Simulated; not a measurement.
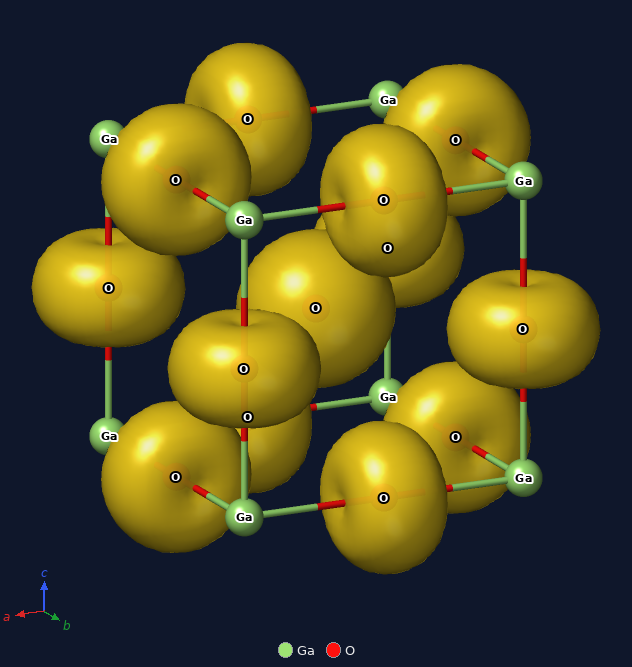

GaO$_{4}$. Isosurfaces of the magnetisation density (up minus down) at +0.06 (yellow) and −0.06 e/Å³ (cyan), seen at an oblique angle. Sticks mark near contacts.

Space group Pm-3m; a structure generated by program, which may or may not match a known phase; spin-polarised.

Level of theory: DFT PBE, scalar-relativistic, plane waves, PAW.

The density is the valence pseudo-density of a PAW calculation; it isn't the true density close to the nuclei.

```xyz
5
Lattice="3.9006 0.0000 0.0000 0.0000 3.9006 0.0000 0.0000 0.0000 3.9006" Properties=species:S:1:pos:R:3 pbc="T T T"
Ga    0.0000    0.0000    0.0000
O     1.9503    1.9503    1.9503
O     1.9503    0.0000    0.0000
O     0.0000    1.9503    0.0000
O     0.0000    0.0000    1.9503
```

Where is the spin, and how is it ordered?

Answer. The largest spin moments sit on O: +1.9 μB and +0.9 μB (×3) in one cell of 5 atoms: parallel moments (a ferromagnetic arrangement) in this solution. The cell of the calculation (5 atoms) carries 5.0 μB of net spin moment. Only one sign reaches the isovalue.

Time and hardware: the PBE cell relaxation behind this (5 atoms in its input) took 42 s of wall time on one thread of Arm Neoverse V2, with a peak memory of 0.41 GiB. Launch command: `dft run input.yaml --threads 1 --pin off --max-ram 2560MiB --backend cpu --events-out ev --progress --plain --runs-dir out`. The host was shared with other jobs. The program was a development build.
